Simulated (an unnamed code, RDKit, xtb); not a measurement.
# C4H7F3OS: ranking a sample of isomers, part 2 of 2

Which of a sample of isomers of C4H7F3OS is the most stable in the gas at 298.15 K, and what are its properties? The sample is small against all isomers, and the most stable one of this formula need not be in it.

xtb, the unnamed code and PySCF; isolated molecules.

## (9) Energies at the top level

Single points at CCSD(T)/def2-SVP + MP2/def2-TZVPP - MP2/def2-SVP on the refined geometries decide the order.

c047b, CCSD(T)/def2-SVP:

Input file input.yaml:

```yaml
basis:
  gaussian: {orbitals: def2-SVP}
crystal:
  periodic: [false, false, false]
  atoms:
    - {symbol: C, position_ang: [2.160424, -1.585725, -1.313893]}
    - {symbol: C, position_ang: [0.875511, 0.250013, 0.337584]}
    - {symbol: C, position_ang: [0.188769, 0.570619, 1.654402]}
    - {symbol: C, position_ang: [0.444551, 1.776393, -1.445415]}
    - {symbol: F, position_ang: [-0.473168, 2.082484, -2.366576]}
    - {symbol: F, position_ang: [0.633372, 2.862096, -0.645225]}
    - {symbol: F, position_ang: [1.633768, 1.567178, -2.080154]}
    - {symbol: O, position_ang: [0.024433, 0.694157, -0.765271]}
    - {symbol: S, position_ang: [1.157115, -1.539913, 0.202789]}
    - {symbol: H, position_ang: [2.353468, -2.653699, -1.529708]}
    - {symbol: H, position_ang: [1.607520, -1.138854, -2.161981]}
    - {symbol: H, position_ang: [3.128490, -1.063060, -1.179409]}
    - {symbol: H, position_ang: [1.852103, 0.770646, 0.251111]}
    - {symbol: H, position_ang: [-0.787316, 0.050525, 1.714586]}
    - {symbol: H, position_ang: [0.818973, 0.250887, 2.506405]}
    - {symbol: H, position_ang: [0.014428, 1.661431, 1.723982]}
correlation: {method: ccsd_t, frozen_orbitals: {C: 1, O: 1, S: 5, H: 0, F: 1}}
```

Run with:

```console
dft run input.yaml --threads 4 --pin off --max-ram 7830MiB --events-out events.jsonl --progress --plain --runs-dir runs
```

Log (excerpt; [...] marks lines left out):

```text
Warning: RAYON_NUM_THREADS=4 ignored (pool sized by the plan → 4); use --threads N
Functional definition: HF
  name "HF"
[...]
1633 factors; integrals over basis functions are off by at most 1.1e-3 eV
[...]
mean field -25190.28153496 eV, -925.7257718238 hartree, gradient 2.3e-6 eV, S^2 0.000000; 0 other end points of the search recorded, 0 dependent functions left out
13 core orbitals not correlated: weight in the atoms' cores, before any rotation towards them, 1.000 or more for the frozen orbitals, at most 0.000 for the correlated occupied ones
reference -25190.28153496 eV, -925.7257718238 hartree; 28, 28 occupied and 124, 124 virtual orbitals, 1633 factors
second order -38.69791807 eV of doubles, -0.00000000 eV of singles
cycle   1  -39.30707916 eV  change   -6.1e-1 eV  update   1.3e-1
[...]
cycle   9  -40.40767433 eV  change   -9.4e-6 eV  update   1.8e-5
perturbative correction -1.05223414 eV, -0.0386688913 hartree
Total energy: -25231.74144343 eV, -927.2493953574 hartree
```

It took 83 s on 4 threads of Arm Neoverse V2, shared host; peak memory 2 GiB.

## (10) c047b at MP2/def2-TZVPP

Changes to input.yaml since step 9:

```diff
@@ -1,3 +1 @@
-basis:
-  gaussian: {orbitals: def2-SVP}
 crystal:
@@ -21,2 +19,8 @@
     - {symbol: H, position_ang: [0.014428, 1.661431, 1.723982]}
-correlation: {method: ccsd_t, frozen_orbitals: {C: 1, O: 1, S: 5, H: 0, F: 1}}
+basis:
+  gaussian:
+    orbitals: def2-TZVPP
+total_charge: 0
+correlation:
+  method: mp2
+  frozen_orbitals: {C: 1, O: 1, S: 5, H: 0, F: 1}
```

Run with:

```console
dft run input.yaml --threads 4 --pin off --max-ram 7830MiB --events-out events.jsonl --progress --plain --runs-dir runs
```

Log:

```text
Warning: RAYON_NUM_THREADS=4 ignored (pool sized by the plan → 4); use --threads N
Functional definition: HF
  name "HF"
  exchange = exact_x
  correlation = 0
2394 factors; integrals over basis functions are off by at most 1.2e-3 eV
mean field evaluation 1: about -25204.5343 eV, gradient 5.6e1 eV
mean field evaluation 2: about -25204.9942 eV, gradient 5.7e1 eV
mean field evaluation 4: about -25211.3293 eV, gradient 5.1e0 eV
mean field evaluation 8: about -25211.4302 eV, gradient 3.2e-1 eV
mean field evaluation 16: about -25211.4308 eV, gradient 1.3e-6 eV
mean field -25211.43077594 eV, -926.5029920943 hartree, gradient 1.3e-6 eV, S^2 0.000000; 0 other end points of the search recorded, 0 dependent functions left out
13 core orbitals not correlated: weight in the atoms' cores, before any rotation towards them, 1.000 or more for the frozen orbitals, at most 0.000 for the correlated occupied ones
reference -25211.43077594 eV, -926.5029920943 hartree; 28, 28 occupied and 347, 347 virtual orbitals, 2394 factors
second order -49.85398315 eV of doubles, -0.00000000 eV of singles
Total energy: -25261.28475910 eV, -928.3350921829 hartree
```

Run time: 13 s. Hardware: 4 threads of Arm Neoverse V2, shared host; peak memory 1.6 GiB.

## (11) c020d at CCSD(T)/def2-SVP

Input file input.yaml:

```yaml
crystal:
  periodic: [false, false, false]
  atoms:
    - {symbol: C, position_ang: [1.163929, 1.431026, -1.403346]}
    - {symbol: C, position_ang: [0.817993, -0.753384, -0.478449]}
    - {symbol: C, position_ang: [-0.198849, -0.490751, 0.629874]}
    - {symbol: C, position_ang: [0.431904, -0.017258, 1.939045]}
    - {symbol: F, position_ang: [2.168279, 2.213479, -1.811422]}
    - {symbol: F, position_ang: [0.417843, 1.082782, -2.483156]}
    - {symbol: F, position_ang: [0.351168, 2.182969, -0.603836]}
    - {symbol: O, position_ang: [1.687258, 0.369156, -0.763083]}
    - {symbol: S, position_ang: [-0.768810, 0.201695, 3.307086]}
    - {symbol: H, position_ang: [0.311892, -1.065415, -1.415336]}
    - {symbol: H, position_ang: [1.523654, -1.554386, -0.183761]}
    - {symbol: H, position_ang: [-0.949709, 0.250889, 0.287179]}
    - {symbol: H, position_ang: [-0.755541, -1.436188, 0.803361]}
    - {symbol: H, position_ang: [0.998075, 0.922187, 1.787010]}
    - {symbol: H, position_ang: [1.154201, -0.768630, 2.321736]}
    - {symbol: H, position_ang: [-1.423338, 1.262533, 2.755680]}
basis:
  gaussian:
    orbitals: def2-SVP
correlation:
  method: ccsd_t
  frozen_orbitals: {C: 1, O: 1, S: 5, H: 0, F: 1}
```

Run with:

```console
dft run input.yaml --threads 4 --pin off --max-ram 7830MiB --events-out events.jsonl --progress --plain --runs-dir runs
```

Log (excerpt; [...] marks lines left out):

```text
Warning: RAYON_NUM_THREADS=4 ignored (pool sized by the plan → 4); use --threads N
Functional definition: HF
  name "HF"
[...]
1630 factors; integrals over basis functions are off by at most 1.2e-3 eV
[...]
mean field -25190.40226683 eV, -925.7302086380 hartree, gradient 2.2e-6 eV, S^2 0.000000; 0 other end points of the search recorded, 0 dependent functions left out
13 core orbitals not correlated: weight in the atoms' cores, before any rotation towards them, 1.000 or more for the frozen orbitals, at most 0.000 for the correlated occupied ones
reference -25190.40226683 eV, -925.7302086380 hartree; 28, 28 occupied and 124, 124 virtual orbitals, 1630 factors
second order -38.59200235 eV of doubles, -0.00000000 eV of singles
cycle   1  -39.26907884 eV  change   -6.8e-1 eV  update   1.3e-1
[...]
cycle   9  -40.35170322 eV  change   -1.1e-5 eV  update   1.4e-5
perturbative correction -1.02782603 eV, -0.0377719098 hartree
Total energy: -25231.78179608 eV, -927.2508782898 hartree
```

Wall time 86 s (4 threads of Arm Neoverse V2, shared host); peak memory 2 GiB.

## (12) The ranking

Energies in kcal/mol from c047b; G adds the thermal terms to the CCSD(T)/def2-SVP + MP2/def2-TZVPP - MP2/def2-SVP energy. The columns left of the relaxed level are at the tight-binding geometries.

| label | SMILES | spin | GFN2-xTB | HF/STO-3G | r2SCAN-D4/def2-SVP | PBE-D3(BJ)/def2-SVP | HF/def2-SVP | MP2/def2-SVP | CCSD(T)/def2-SVP + MP2/def2-TZVPP - MP2/def2-SVP | G | share at equilibrium | T1 |
| --- | --- | --- | --- | --- | --- | --- | --- | --- | --- | --- | --- | --- |
| c047b | CS[C@H](C)OC(F)(F)F | singlet | 0.0 | 0.0 | 0.0 | 0.0 | 0.0 | 0.0 | 0.0 | 0.0 | 89.7 % | 0.011 |
| c020d | FC(F)(F)OCCCS | singlet | -1.3 | 6.0 | 0.9 | 0.9 | -2.8 | -0.3 | 1.3 | 1.3 | 10.3 % | 0.010 |
| c939b | CSCOCC(F)(F)F | singlet | 14.8 | 10.5 | 13.3 | 11.9 | 12.6 | 15.2 | 11.6 | 11.5 | < 0.1 % | 0.011 |

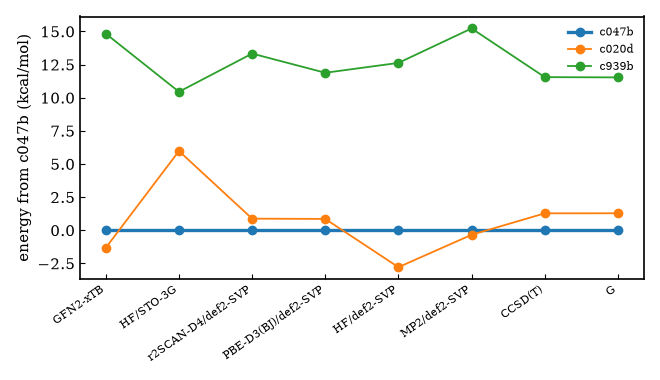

The finalists at each level, measured from c047b.

Lowest found: c047b, `CS[C@H](C)OC(F)(F)F`, a singlet. Bond lengths: C2–C3 1.519 Å, C4–F5 1.336 Å, C4–F6 1.362 Å, C4–F7 1.364 Å, C2–O8 1.462 Å, C4–O8 1.345 Å, C1–S9 1.819 Å, C2–S9 1.817 Å, C1–H10 1.107 Å, C1–H11 1.107 Å, C1–H12 1.108 Å, C2–H13 1.110 Å, C3–H14 1.108 Å, C3–H15 1.107 Å, C3–H16 1.107 Å. Some angles: C3–C2–O8 109.1°, C3–C2–S9 110.0°, O8–C2–S9 109.5°, F5–C4–F6 108.5°, F5–C4–F7 108.3°, F5–C4–O8 108.6°, F6–C4–F7 105.9°, F6–C4–O8 112.8°, F7–C4–O8 112.6°, C2–O8–C4 116.4°.

```xyz
16

C     2.1604   -1.5857   -1.3139
C     0.8755    0.2500    0.3376
C     0.1888    0.5706    1.6544
C     0.4446    1.7764   -1.4454
F    -0.4732    2.0825   -2.3666
F     0.6334    2.8621   -0.6452
F     1.6338    1.5672   -2.0802
O     0.0244    0.6942   -0.7653
S     1.1571   -1.5399    0.2028
H     2.3535   -2.6537   -1.5297
H     1.6075   -1.1389   -2.1620
H     3.1285   -1.0631   -1.1794
H     1.8521    0.7706    0.2511
H    -0.7873    0.0505    1.7146
H     0.8190    0.2509    2.5064
H     0.0144    1.6614    1.7240
```

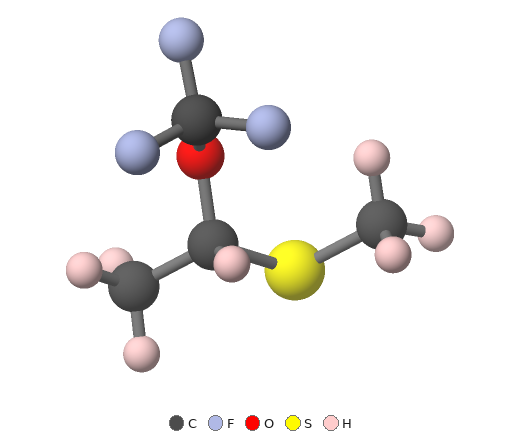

The lowest structure found, seen from a chosen angle (carbon dark grey, fluorine light blue, oxygen red, sulfur yellow, hydrogen pink).

## (13) What came out

What follows sums up all 2 parts.

| quantity | value |
| --- | --- |
| lowest structure found | CS[C@H](C)OC(F)(F)F, singlet |
| next finalist | FC(F)(F)OCCCS, singlet, 1.3 kcal/mol higher in G |
| share at equilibrium, among the finalists | 89.7 % |
| funnel | 30 starts, 29 minima at GFN2-xTB, 18 screening runs, 5 relaxed, 3 ranked |

The lowest structure found is `CS[C@H](C)OC(F)(F)F`. Its margin of 1.3 kcal/mol is inside the likely error of CCSD(T)/def2-SVP + MP2/def2-TZVPP - MP2/def2-SVP with harmonic terms (about 1.5 kcal/mol), so the order of the first two is not settled. HF/STO-3G, r2SCAN-D4/def2-SVP and PBE-D3(BJ)/def2-SVP already put its bonding pattern lowest among the structures in one piece; GFN2-xTB favours the singlet FC(F)(F)OCCCS (c020c, not a finalist); HF/def2-SVP and MP2/def2-SVP favour the singlet FC(F)(F)OCCCS. 13 minima inside the window were never screened. Lowest found is not proven lowest: the search is finite, and each finalist counts with one conformer. Only 8 drawn patterns were tried, so whole families of isomers are missing, and the result ranks this sample alone.
